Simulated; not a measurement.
CH$_{5}$B$_{2}$ (SMILES BC=[BH2-]) (charge −1)

Input file:

```
crystal:
  periodic: [false, false, false]
  atoms:
    - {symbol: C, position_ang: [0.520899, -0.282865, -0.476362]}
    - {symbol: B, position_ang: [1.450961, 0.654062, 0.213672]}
    - {symbol: B, position_ang: [-0.827566, -0.660325, 0.031730]}
    - {symbol: H, position_ang: [-1.577721, -1.437840, -0.558865]}
    - {symbol: H, position_ang: [1.157914, 1.190206, 1.275678]}
    - {symbol: H, position_ang: [0.854041, -0.728278, -1.430792]}
    - {symbol: H, position_ang: [-1.271628, -0.211008, 1.081542]}
    - {symbol: H, position_ang: [2.561338, 0.950079, -0.228482]}
basis:
  gaussian:
    orbitals: def2-TZVPD
total_charge: -1
magnetization:
  spin_polarized: false
  initial_magnetization: 0
hamiltonian:
  xc: pbe0
output:
  forces: true
  orbitals: {seedname: orbitals}
```

Launched as:

```sh
dft run input.yaml --threads 2 --pin off --max-ram 4350MiB --events-out events.jsonl --progress --plain --runs-dir runs
```

Geometry: B3LYP-D3(BJ)/def2-SVPD.

Method: isolated molecule in a Gaussian basis; Kohn-Sham density functional theory, functional PBE0.

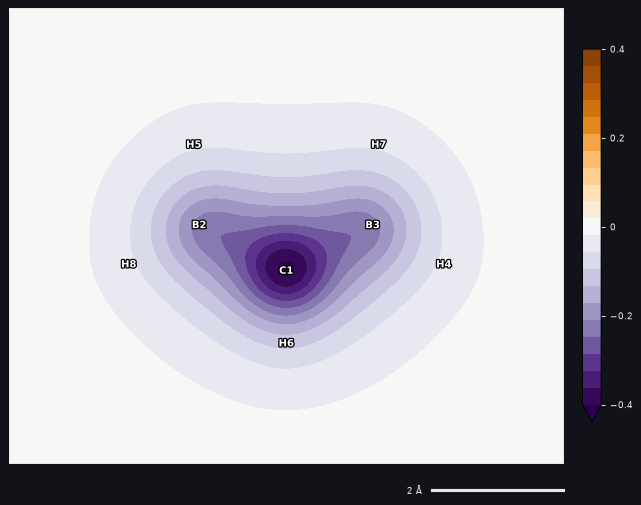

Figure 1. The HOMO on a plane 0.8 Å above the molecular plane (values in Å⁻³ᐟ²; the overall sign is arbitrary).

Q: Where does this orbital lie, and at what energy?

A: By Hirshfeld shares it lies mainly on C1 (about 45 %), B2 (about 20 %) and B3 (about 20 %); it changes sign across the molecular plane (π type); π-bonding across C1–B2 and C1–B3. Its energy is −1.23 eV.

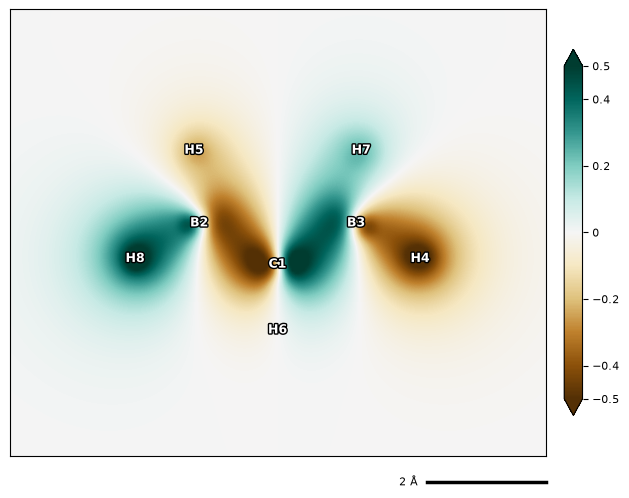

Figure 2. The HOMO−1 on the molecular plane (values in Å⁻³ᐟ²; the overall sign is arbitrary).

Q: Describe this orbital and give its energy.

A: It lies mainly on C1 (about 20 %), B2 (about 20 %), B3 (about 20 %), H4 (about 15 %) and H8 (about 15 %); it is symmetric in the molecular plane (an in-plane orbital: σ, lone-pair or in-plane π type). Its energy is −2.77 eV.

Cost: the run behind this (8 atoms in its input) took 2.1 s on 2 threads of Arm Neoverse V1. The host was shared with other jobs. The program was a development build.
